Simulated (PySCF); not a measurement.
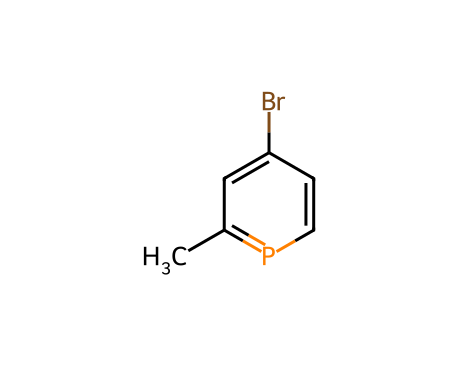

Source: calculation with PySCF.

Q: Write the SMILES.

A: Cc1cc(Br)ccp1

Q: What is the molecular formula?

A: C6H6BrP.

Q: An optimisation with GFN2-xTB gave a structure of which point group?

A: Cs.

Time and hardware: the TDDFT B3LYP/def2-SVPD run behind this (14 atoms in its input) took 35 s (wall time) on one thread of Intel Xeon 6975P-C, with a peak memory of 0.96 GiB. The host was shared with other jobs.
